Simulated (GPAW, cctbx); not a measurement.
# Spherical atoms fitted to a bonded crystal: HgF₂

HgF₂ in the cubic space group Fm3̄m, with a = 5.639 Å. X-ray intensities were simulated from a PBE density from GPAW (a 550 eV cutoff and 6 × 6 × 6 k-points), with known thermal motion and noise (60,000 counts for the strongest reflection, and 0.5 % on top), and then refined in cctbx with spherical atoms, as is usual. The goodness of fit tells how far the misfit exceeds the noise, for three ranges of the data; d is the spacing of the reflecting planes.

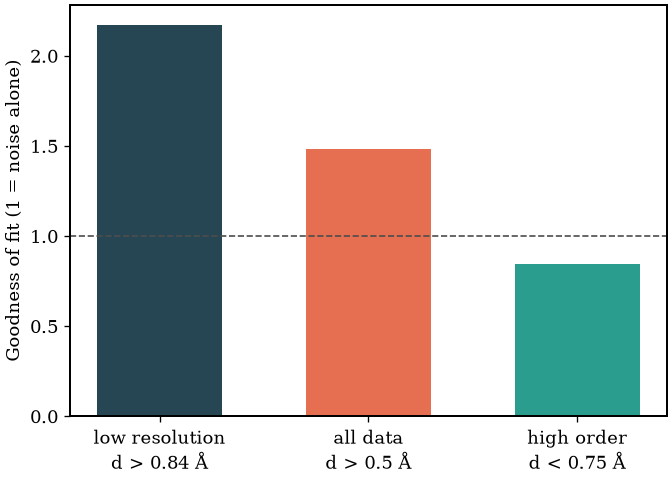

With the low-resolution data alone the goodness of fit is 2.2, with the high-order data 0.8. Electrons moved by bonding scatter mostly to low angles, and spherical atoms can't follow them there. In all three fits the displacement parameters stay within 5 % or three standard uncertainties of the true ones.

| data | unique reflections | goodness of fit | R1 (%) |
| --- | --- | --- | --- |
| low resolution | 18 | 2.17 | 0.19 |
| all data | 58 | 1.48 | 0.14 |
| high order | 35 | 0.84 | 0.09 |

Whether HgF₂ takes this structure at room conditions isn't tested here.

Run times and hardware (HgF2), all on 1 thread of Intel Xeon at 2.80GHz (Skylake/Cascade Lake), shared host:

| program | run | level | atoms | k-mesh | cutoff | runs | wall time |
| --- | --- | --- | --- | --- | --- | --- | --- |
| GPAW | SCF and density | PBE | 3 | 6×6×6 | 550 eV | 1 | 32 s |
| cctbx | simulated reflections | – | – | – | – | 1 | 0.78 s |
| cctbx | refinement | – | – | – | – | 3 | 1.2 to 1.7 s each |

Each time is that of one step. Some steps read the files of earlier runs, which need not all be listed here.
